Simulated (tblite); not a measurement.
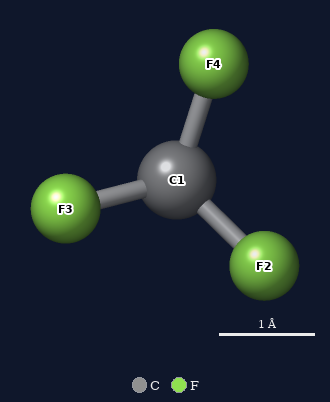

*The structure as given in the input (ball-and-stick view, seen on its broad side; atoms are numbered from 1 in the order of the input).*

Bond lengths as drawn: C–F 1.32 Å.

## Frequency calculation, with input and output: CF₃

System: CF₃, multiplicity 2, SMILES F[C](F)F.
Method: GFN2-xTB harmonic vibrations, gas phase (tblite 0.8.0).

### The input
```
{"job": {"kind": "ir", "xc": "GFN2-xTB", "basis": "xTB"}, "charge": 0, "multiplicity": 2}
C     -1.438591    -0.298048     0.355769
F     -2.521077     0.422721     0.582831
F     -0.837953    -0.660177     1.474196
F     -1.682804    -1.327358    -0.433883
```

The first line tells a small driver script what to run in tblite; the rest is the geometry in Å.

Hardware: 1 CPU thread, shared host.

Launch command:
```bash
OMP_NUM_THREADS=1 python <driver script> task.json out
```

### The program's output
```
mode    cm-1     km/mol
  1     435.8     12.71
  2     435.9     12.71
  3     532.1     28.14
  4    1014.1      8.56
  5    1206.6    342.46
  6    1206.7    342.44
ZPE 28.897  H(298)-E 40.969  G(298)-E -38.868 kJ/mol  S 267.77 J/(mol K)
```

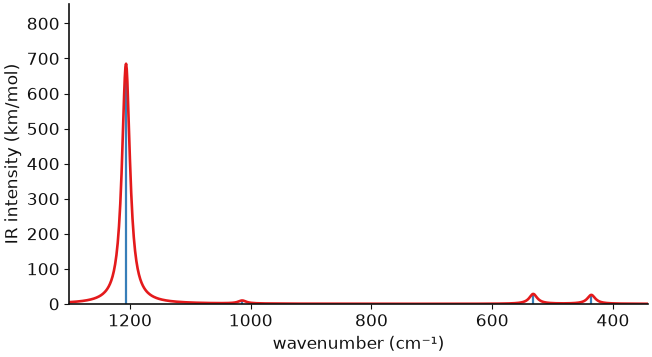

*Harmonic infrared spectrum, unscaled: sticks (degenerate modes added up, dark ones marked on the axis) with a Lorentzian envelope of 16 cm⁻¹ full width, scaled to the tallest stick.*

6 modes from 436 to 1207 cm⁻¹, none imaginary. The strongest line is at 1207 cm⁻¹ (685 km/mol). All modes, in cm⁻¹ (km/mol): 436 (12.7), 436 (12.7), 532 (28), 1014 (8.6), 1207 (342), 1207 (342).

### Summary

- outcome: converged
- total energy: −442.1837 eV
- zero-point energy: 6.9070 kcal/mol
- peak memory: 0.32 GiB

The GFN2-xTB harmonic vibrations run behind this (4 atoms in its input) took 0.08 s (wall time) on one thread of Arm Neoverse V1. The machine was shared with other jobs, which can slow a run.
